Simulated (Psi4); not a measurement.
# Frequency calculation of BF (part 2 of 3)

Continued. System: BF (13768-60-0). Method: BLYP/6-31G, RKS, dispersion D4 (Psi4 1.11). The geometry was optimised with BLYP/6-31G.

Geometry of the input (Å):
```
B  0.0045  -0.0601  -0.0769
F  0.0141  0.0150  1.2558
```

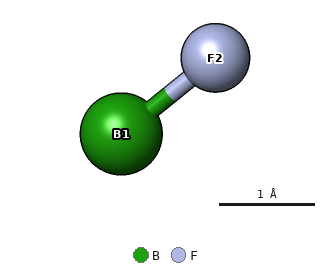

Figure 1. The structure as given in the input (ball-and-stick view, seen at an oblique angle; atoms are numbered from 1 in the order of the input).

## Output, continued
```
  Cached 100.0% of DFT collocation blocks in 0.021 [GiB].

  Minimum eigenvalue in the overlap matrix is 7.6217169426E-02.
  Reciprocal condition number of the overlap matrix is 2.5699650755E-02.
    Using symmetric orthogonalization.

  ==> Iterations <==

                           Total Energy        Delta E     RMS |[F,P]|

   @DF-RKS iter SAD:  -124.25523079541570   -1.24255e+02   0.00000e+00
   @DF-RKS iter   1:  -124.58334377325629   -3.28113e-01   2.34360e-02 DIIS/ADIIS
   @DF-RKS iter   2:  -124.51134070253595    7.20031e-02   4.83071e-02 DIIS/ADIIS
   @DF-RKS iter   3:  -124.60740891597347   -9.60682e-02   4.08165e-03 DIIS/ADIIS
   @DF-RKS iter   4:  -124.60931045627468   -1.90154e-03   9.73658e-04 DIIS/ADIIS
   @DF-RKS iter   5:  -124.60936410343488   -5.36472e-05   5.86819e-05 DIIS
   @DF-RKS iter   6:  -124.60936431234465   -2.08910e-07   1.46790e-06 DIIS
   @DF-RKS iter   7:  -124.60936431261298   -2.68329e-10   3.05030e-07 DIIS
   @DF-RKS iter   8:  -124.60936431261814   -5.15854e-12   8.20451e-09 DIIS
  Energy and wave function converged.

  ==> Post-Iterations <==

   Electrons on quadrature grid:
      Ntotal   =   14.0000033852 ; deviation = 3.385e-06

    Final Occupation by Irrep:
             A1    A2    B1    B2
    DOCC [     5,    0,    1,    1 ]
    NA   [     5,    0,    1,    1 ]
    NB   [     5,    0,    1,    1 ]

  @DF-RKS Final Energy:  -124.60936431261814

   => Energetics <=

    Nuclear Repulsion Energy =             17.8268422839593157
    One-Electron Energy =                -206.9435498725481750
    Two-Electron Energy =                  78.9208406317332560
    DFT Exchange-Correlation Energy =     -14.4125947577892184
    Empirical Dispersion Energy =          -0.0009025979733101
    VV10 Nonlocal Energy =                  0.0000000000000000
    Total Energy =                       -124.6093643126181405

Computation Completed

Properties will be evaluated at   0.000000,   0.000000,   0.000000 [a0]

Properties computed using the SCF density matrix

 Multipole Moments:

 ------------------------------------------------------------------------------------
     Multipole            Electronic (a.u.)      Nuclear  (a.u.)        Total (a.u.)
 ------------------------------------------------------------------------------------

 L = 1.  Multiply by 2.5417464519 to convert [e a0] to [Debye]
 Dipole X            :          0.0000000            0.0000000            0.0000000
 Dipole Y            :          0.0000000            0.0000000            0.0000000
 Dipole Z            :         -0.1127668            0.3442013            0.2314344
 Magnitude           :                                                    0.2314344

 ------------------------------------------------------------------------------------

	total time  =          1 seconds =       0.02 minutes

         ------------------------------------------------------------
                                   SCF GRAD
         ------------------------------------------------------------

  ==> Geometry <==

    Molecular point group: c2v
    Full point group: C_inf_v

    Geometry (in Bohr), charge = 0, multiplicity = 1:

       Center              X                  Y                   Z               Mass
    ------------   -----------------  -----------------  -----------------  -----------------
         B            0.000000000000     0.000000000000    -1.598167734374    11.009305360000
         F            0.000000000000     0.000000000000     0.926115550529    18.998403162730

  Nuclear repulsion =   17.826842283959316

   => Molecular Quadrature <=

    Radial Scheme          =       TREUTLER
    Pruning Scheme         =           NONE
    Nuclear Scheme         =       TREUTLER

    Blocking Scheme        =         OCTREE
    BS radius alpha        =              1
    Pruning alpha          =              1
    Radial Points          =             75
    Spherical Points       =            302
    Total Points           =          42974
    Total Blocks           =            381
    Max Points             =            256
    Max Functions          =             18
    Weights Tolerance      =       1.00E-15

  -Total Gradient:
     Atom            X                  Y                   Z
    ------   -----------------  -----------------  -----------------
       1        0.000000000000     0.000000000000    -0.000568632018
       2        0.000000000000     0.000000000000     0.000526409425

	total time  =          0 seconds =       0.00 minutes

    Psi4 run time: 0:00:00.70

    -----------------------------------------------------------------------
                               Psi4 1.11 release

    h
    h
    h

    -----------------------------------------------------------------------

    Memory:     1.5 GiB
    Threads:    1
                ecpint, einsums, f̶o̶r̶t̶e̶, gauxc, gcp, g̶d̶m̶a̶, geometric, g̶p̶u̶_̶d̶f̶c̶c̶,
                i̶n̶t̶e̶g̶r̶a̶t̶o̶r̶x̶x̶, i̶p̶i̶, libefp, m̶d̶i̶, m̶p̶2̶d̶, m̶r̶c̶c̶, ooo,
                o̶p̶e̶n̶f̶e̶r̶m̶i̶o̶n̶p̶s̶i̶4̶, pcmsolver, p̶s̶i̶4̶f̶o̶c̶k̶c̶i̶, p̶s̶i̶x̶a̶s̶,
                p̶y̶e̶i̶n̶s̶u̶m̶s̶, r̶e̶s̶p̶, s̶i̶m̶i̶n̶t̶, s̶n̶s̶m̶p̶2̶,
                v̶2̶r̶d̶m̶_̶c̶a̶s̶s̶c̶f̶

gradient() will perform analytic gradient computation.

  ==> Geometry <==

    Molecular point group: c2v
    Full point group: C_inf_v

    Geometry (in Bohr), charge = 0, multiplicity = 1:

       Center              X                  Y                   Z               Mass
    ------------   -----------------  -----------------  -----------------  -----------------
         B            0.000000000000     0.000000000000    -1.595769662615    11.009305360000
         F            0.000000000000     0.000000000000     0.924725901934    18.998403162730

  Running in c2v symmetry.

  Rotational constants: A = ************  B =      1.35950  C =      1.35950 [cm^-1]
  Rotational constants: A = ************  B =  40756.68700  C =  40756.68700 [MHz]
  Nuclear repulsion =   17.853631894032784

  Charge       = 0
  Multiplicity = 1
  Electrons    = 14
  Nalpha       = 7
  Nbeta        = 7

   => Auxiliary Basis Set <=

  Basis Set: (6-31G AUX)
    Blend: CC-PVDZ-JKFIT
    Number of shells: 48
    Number of basis functions: 162
    Number of Cartesian functions: 162
    Spherical Harmonics?: false
    Max angular momentum: 3

  Cached 100.0% of DFT collocation blocks in 0.021 [GiB].

  Minimum eigenvalue in the overlap matrix is 7.5987748191E-02.
  Reciprocal condition number of the overlap matrix is 2.5607244194E-02.
    Using symmetric orthogonalization.

  ==> Iterations <==

                           Total Energy        Delta E     RMS |[F,P]|

   @DF-RKS iter SAD:  -124.25686432765031   -1.24257e+02   0.00000e+00
   @DF-RKS iter   1:  -124.58336656800464   -3.26502e-01   2.34123e-02 DIIS/ADIIS
   @DF-RKS iter   2:  -124.51268480257643    7.06818e-02   4.80016e-02 DIIS/ADIIS
   @DF-RKS iter   3:  -124.60738118582644   -9.46964e-02   4.11608e-03 DIIS/ADIIS
   @DF-RKS iter   4:  -124.60930937418215   -1.92819e-03   9.79312e-04 DIIS/ADIIS
   @DF-RKS iter   5:  -124.60936347759143   -5.41034e-05   5.98573e-05 DIIS
   @DF-RKS iter   6:  -124.60936369388878   -2.16297e-07   1.37648e-06 DIIS
   @DF-RKS iter   7:  -124.60936369413578   -2.46999e-10   3.03775e-07 DIIS
   @DF-RKS iter   8:  -124.60936369414074   -4.95959e-12   8.19433e-09 DIIS
  Energy and wave function converged.

  ==> Post-Iterations <==

   Electrons on quadrature grid:
      Ntotal   =   14.0000033127 ; deviation = 3.313e-06

    Final Occupation by Irrep:
             A1    A2    B1    B2
    DOCC [     5,    0,    1,    1 ]
    NA   [     5,    0,    1,    1 ]
    NB   [     5,    0,    1,    1 ]

  @DF-RKS Final Energy:  -124.60936369414074

   => Energetics <=

    Nuclear Repulsion Energy =             17.8536318940327838
    One-Electron Energy =                -206.9908484427681117
    Two-Electron Energy =                  78.9421074112527492
    DFT Exchange-Correlation Energy =     -14.4133519413952715
    Empirical Dispersion Energy =          -0.0009026152628893
    VV10 Nonlocal Energy =                  0.0000000000000000
    Total Energy =                       -124.6093636941407397

Computation Completed

Properties will be evaluated at   0.000000,   0.000000,   0.000000 [a0]

Properties computed using the SCF density matrix

 Multipole Moments:

 ------------------------------------------------------------------------------------
     Multipole            Electronic (a.u.)      Nuclear  (a.u.)        Total (a.u.)
 ------------------------------------------------------------------------------------

 L = 1.  Multiply by 2.5417464519 to convert [e a0] to [Debye]
 Dipole X            :          0.0000000            0.0000000            0.0000000
 Dipole Y            :          0.0000000            0.0000000            0.0000000
 Dipole Z            :         -0.1088898            0.3436848            0.2347950
 Magnitude           :                                                    0.2347950

 ------------------------------------------------------------------------------------

	total time  =          1 seconds =       0.02 minutes

         ------------------------------------------------------------
                                   SCF GRAD
         ------------------------------------------------------------

  ==> Geometry <==

    Molecular point group: c2v
    Full point group: C_inf_v

    Geometry (in Bohr), charge = 0, multiplicity = 1:

       Center              X                  Y                   Z               Mass
    ------------   -----------------  -----------------  -----------------  -----------------
         B            0.000000000000     0.000000000000    -1.595769662615    11.009305360000
         F            0.000000000000     0.000000000000     0.924725901934    18.998403162730

  Nuclear repulsion =   17.853631894032784

   => Molecular Quadrature <=

    Radial Scheme          =       TREUTLER
    Pruning Scheme         =           NONE
    Nuclear Scheme         =       TREUTLER

    Blocking Scheme        =         OCTREE
    BS radius alpha        =              1
    Pruning alpha          =              1
    Radial Points          =             75
    Spherical Points       =            302
    Total Points           =          42974
    Total Blocks           =            381
    Max Points             =            256
    Max Functions          =             18
    Weights Tolerance      =       1.00E-15

  -Total Gradient:
     Atom            X                  Y                   Z
    ------   -----------------  -----------------  -----------------
       1        0.000000000000     0.000000000000     0.000871997297
       2        0.000000000000    -0.000000000000    -0.000914418737

	total time  =          0 seconds =       0.00 minutes

    Psi4 run time: 0:00:00.70

    -----------------------------------------------------------------------
                               Psi4 1.11 release

    h
    h
    h

    -----------------------------------------------------------------------

    Memory:     1.5 GiB
    Threads:    1
                ecpint, einsums, f̶o̶r̶t̶e̶, gauxc, gcp, g̶d̶m̶a̶, geometric, g̶p̶u̶_̶d̶f̶c̶c̶,
                i̶n̶t̶e̶g̶r̶a̶t̶o̶r̶x̶x̶, i̶p̶i̶, libefp, m̶d̶i̶, m̶p̶2̶d̶, m̶r̶c̶c̶, ooo,
                o̶p̶e̶n̶f̶e̶r̶m̶i̶o̶n̶p̶s̶i̶4̶, pcmsolver, p̶s̶i̶4̶f̶o̶c̶k̶c̶i̶, p̶s̶i̶x̶a̶s̶,
                p̶y̶e̶i̶n̶s̶u̶m̶s̶, r̶e̶s̶p̶, s̶i̶m̶i̶n̶t̶, s̶n̶s̶m̶p̶2̶,
                v̶2̶r̶d̶m̶_̶c̶a̶s̶s̶c̶f̶

gradient() will perform analytic gradient computation.

  ==> Geometry <==

    Molecular point group: cs
    Full point group: C_inf_v

    Geometry (in Bohr), charge = 0, multiplicity = 1:

       Center              X                  Y                   Z               Mass
    ------------   -----------------  -----------------  -----------------  -----------------
         B           -0.001199035879     0.000000000000    -1.596968698495    11.009305360000
         F            0.000694824298     0.000000000000     0.925420726231    18.998403162730

  Running in cs symmetry.

  Rotational constants: A = ************  B =      1.35746  C =      1.35746 [cm^-1]
  Rotational constants: A = ************  B =  40695.48517  C =  40695.48517 [MHz]
  Nuclear repulsion =   17.840222003371732

  Charge       = 0
  Multiplicity = 1
  Electrons    = 14
  Nalpha       = 7
  Nbeta        = 7

   => Molecular Quadrature <=

    Radial Scheme          =       TREUTLER
    Pruning Scheme         =           NONE
    Nuclear Scheme         =       TREUTLER

    Blocking Scheme        =         OCTREE
    BS radius alpha        =              1
    Pruning alpha          =              1
    Radial Points          =             75
    Spherical Points       =            302
    Total Points           =          42974
    Total Blocks           =            361
    Max Points             =            255
    Max Functions          =             18
    Weights Tolerance      =       1.00E-15

   => Auxiliary Basis Set <=

  Basis Set: (6-31G AUX)
    Blend: CC-PVDZ-JKFIT
    Number of shells: 48
    Number of basis functions: 162
    Number of Cartesian functions: 162
    Spherical Harmonics?: false
    Max angular momentum: 3

  Cached 100.0% of DFT collocation blocks in 0.021 [GiB].

  Minimum eigenvalue in the overlap matrix is 7.6102664002E-02.
  Reciprocal condition number of the overlap matrix is 2.5653504900E-02.
    Using symmetric orthogonalization.

  ==> Pre-Iterations <==

  SCF Guess: Superposition of Atomic Densities via on-the-fly atomic UHF (no occupation information).

   -------------------------
    Irrep   Nso     Nmo
   -------------------------
     A'        14      14
     A"         4       4
   -------------------------
    Total      18      18
   -------------------------

  ==> Iterations <==

                           Total Energy        Delta E     RMS |[F,P]|
```

The Psi4 run behind this (2 atoms in its input) needed 7.5 s (wall time) on one thread of AMD EPYC 7R32 (Zen 2). Launch command: `psi4 -i calc.dat -o calc.out -n 1`. The host was shared with other jobs, which can slow a run.
